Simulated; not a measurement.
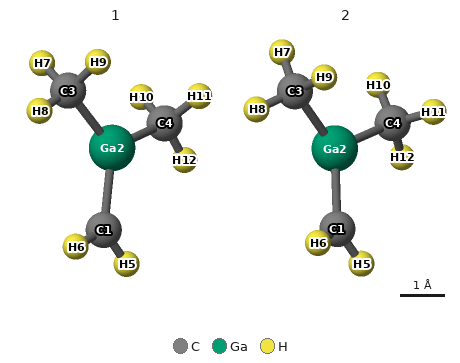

Two geometries of C3H8Ga (multiplicity 2), drawn at one scale. One is the start of a relaxation, the other its converged end. Style: ball-and-stick. Shown from a free direction.

All numbers below come from UKS PBE0-D4/def2-TZVP. Set-up: force threshold 0.005 eV/Å; at most 200 steps.

> Which one is relaxed?

Structure 1 is the relaxed one. It is one of the separated products of a reaction. After 29 accepted moves (36 points after the start) the energy has fallen by 9.02 kJ/mol. The largest force component goes from 0.98 to 0.0013 eV/Å. The line search rejected the trial steps at points 9, 16, 18, 20, 27, 34, 35 of the run, counted from 0. The forces were under the threshold at step 5 (counted from 0), but the run went on from there. H8 moves most after the best rigid fit: 0.43 Å. By element the largest moves are H 0.43 Å, Ga 0.24 Å, C 0.12 Å. Some distances before and after: C1–Ga2 1.973 → 1.946 Å, Ga2–C3 1.987 → 1.972 Å, Ga2–C4 1.978 → 1.972 Å. Bond angles that change, for instance: C1–Ga2–C3 116.5° → 119.5°. Among other motions, groups turn about Ga2–C3 by about 25°, Ga2–C4 by about 25°. The run took about 80 s of wall time on a shared GPU.

Hardware: one NVIDIA H100 GPU, with 4 threads of AMD EPYC 7R13. The host and GPU were shared, and the program was a development build.
